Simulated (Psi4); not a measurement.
# wB97M-V/def2-SVP (core potential, sweep point 2) run of RbI (SMILES [Rb][I])

Aim: the vertical electron affinity of RbI at wB97M-V/def2-SVP (core potential, sweep point 2), from 2 runs. 

Program for the calculation: Psi4 1.11.

## 1. The structure to begin with

RbI has 2 atoms, charge 0, and is taken as a singlet. As SMILES, `[Rb][I]`. Geometry: the measured bond length.

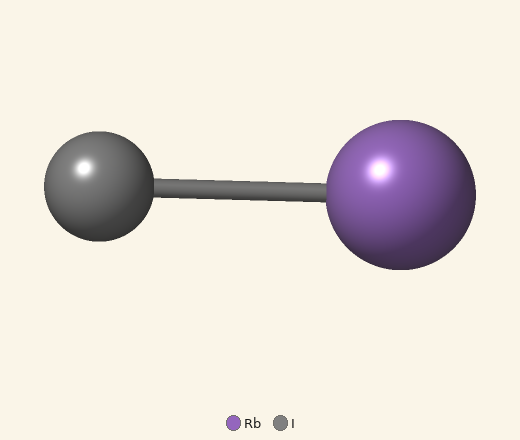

The structure, seen from a chosen angle (rubidium purple, iodine grey).

## 2. A single-point energy at wB97M-V/def2-SVP (core potential, sweep point 2)

Contents of calc.dat:

```
memory 1600 MB

molecule m {
  Rb     0.000000     0.000000     0.000000
  I      0.000000     0.000000     3.176879
  symmetry c1
}

set reference rks
set puream true
set scf_type pk
set dft_radial_points 99
set dft_spherical_points 590

E = energy("wb97m-v/def2-SVP")
```

Run with:

```
psi4 -n 1 calc.dat calc.out
```

calc.out:

```text
[...]
    !!!  WARNING: ECP capability is in beta. Please check occupations closely.  !!!
[...]
  Running in c1 symmetry.
[...]
  Nuclear repulsion =   37.478566983744109
[...]
  Multiplicity = 1
[...]
  Nalpha       = 17
  Nbeta        = 17
[...]
    Number of basis functions: 50
[...]
   @RKS iter   1:  -321.59553694342395   -3.64911e+00   1.08869e-02 DIIS/ADIIS
[...]
   @RKS iter   8:  -321.80383306560202   -4.80124e-08   5.75529e-07 DIIS
[...]
    Orbital Energies [Eh]
    ---------------------
    Doubly Occupied:
       1A     -6.898888     2A     -4.902161     3A     -4.900680
       4A     -4.900680     5A     -1.921941     6A     -1.921347
       7A     -1.921347     8A     -1.919921     9A     -1.919918
      10A     -1.410101    11A     -0.766587    12A     -0.765338
      13A     -0.765338    14A     -0.687043    15A     -0.280806
      16A     -0.270558    17A     -0.270558
[...]
  @RKS Final Energy:  -321.80383306560202
   => Energetics <=
    Nuclear Repulsion Energy =             37.4785669837441091
    One-Electron Energy =                -635.1772340228289977
    Two-Electron Energy =                 293.6392409001109627
    DFT Exchange-Correlation Energy =     -17.8749440391695629
    Empirical Dispersion Energy =           0.0000000000000000
    VV10 Nonlocal Energy =                  0.1305371125414418
    Total Energy =                       -321.8038330656020207
[...]
 Multipole Moments:
 ------------------------------------------------------------------------------------
     Multipole            Electronic (a.u.)      Nuclear  (a.u.)        Total (a.u.)
 ------------------------------------------------------------------------------------
 L = 1.  Multiply by 2.5417464519 to convert [e a0] to [Debye]
 Dipole X            :          0.0000004            0.0000000            0.0000004
 Dipole Y            :         -0.0000022            0.0000000           -0.0000022
 Dipole Z            :        -32.4077234           27.7943336           -4.6133898
 Magnitude           :                                                    4.6133898
[...]
```

Run time: 6.6 s. Hardware: 1 thread of Intel Xeon 6975P-C (Granite Rapids), shared host; peak memory 0.55 GiB.

## 3. The doublet anion, same level

Contents of input.dat:

```
memory 1600 MB

molecule geom {
  -1 2
  Rb     0.000000     0.000000     0.000000
  I      0.000000     0.000000     3.176879
  symmetry c1
}

set globals {
  reference uks
  puream true
  scf_type pk
  dft_radial_points 99
  dft_spherical_points 590
  maxiter 100
}

result, w = energy("wb97m-v/def2-SVP", return_wfn=True)
```

Run with:

```
psi4 -i input.dat -o output.dat -n 1
```

output.dat:

```text
[...]
    !!!  WARNING: ECP capability is in beta. Please check occupations closely.  !!!
[...]
  Running in c1 symmetry.
[...]
  Nuclear repulsion =   37.478566983744109
[...]
  Multiplicity = 2
[...]
  Nalpha       = 18
  Nbeta        = 17
[...]
    Number of basis functions: 50
[...]
   @UKS iter   1:  -321.52596782868017   -3.57954e+00   1.19198e-02 ADIIS/DIIS
[...]
   @UKS iter   9:  -321.81944204747430   -4.99073e-08   3.28261e-07 DIIS
[...]
   @S^2 Observed:                7.502443580E-01
[...]
    Orbital Energies [Eh]
    ---------------------
    Alpha Occupied:
       1A     -6.786140     2A     -4.788773     3A     -4.788238
       4A     -4.788238     5A     -1.808661     6A     -1.808326
       7A     -1.808326     8A     -1.807698     9A     -1.807694
      10A     -1.246657    11A     -0.611683    12A     -0.602417
      13A     -0.602417    14A     -0.568223    15A     -0.168414
      16A     -0.160247    17A     -0.160247    18A     -0.007895
    Alpha Virtual:
      19A      0.116159    20A      0.116159    21A      0.126302
      22A      0.134370    23A      0.155618    24A      0.155628
      25A      0.181137    26A      0.181137    27A      0.188709
[...]
  @UKS Final Energy:  -321.81944204747430
   => Energetics <=
    Nuclear Repulsion Energy =             37.4785669837441091
    One-Electron Energy =                -639.4219637733995114
    Two-Electron Energy =                 297.8810880197393658
    DFT Exchange-Correlation Energy =     -17.8897240116706975
    Empirical Dispersion Energy =           0.0000000000000000
    VV10 Nonlocal Energy =                  0.1325907341124060
    Total Energy =                       -321.8194420474742969
[...]
 Multipole Moments:
 ------------------------------------------------------------------------------------
     Multipole            Electronic (a.u.)      Nuclear  (a.u.)        Total (a.u.)
 ------------------------------------------------------------------------------------
 L = 1.  Multiply by 2.5417464519 to convert [e a0] to [Debye]
 Dipole X            :         -0.0000037            0.0000000           -0.0000037
 Dipole Y            :          0.0000202            0.0000000            0.0000202
 Dipole Z            :        -26.6980706           27.7943336            1.0962630
 Magnitude           :                                                    1.0962630
[...]
```

It took 8.1 s on 1 thread of Intel Xeon 6975P-C (Granite Rapids), shared host; peak memory 0.55 GiB.

## 4. Outcome

At wB97M-V/def2-SVP (core potential, sweep point 2):

| quantity | value |
| --- | --- |
| singlet RbI: total energy | -321.80383 Eh |
| singlet RbI: dipole moment | 11.73 D |
| singlet RbI: HOMO energy | -7.36 eV |
| singlet RbI: LUMO energy | -0.98 eV |
| singlet RbI: HOMO–LUMO gap | 6.38 eV |
| doublet anion: total energy | -321.81944 Eh |
| doublet anion: HOMO energy (highest over α and β) | -0.21 eV |
| doublet anion: LUMO energy (lowest over α and β) | 3.02 eV |
| doublet anion: ⟨S²⟩ | 0.750 |
| vertical electron affinity (to the doublet anion) | 0.425 eV |

**Reading.** At fixed nuclei the extra electron is bound by 0.42 eV (9.8 kcal/mol). The basis has no diffuse functions, so the error can be as large as this value.
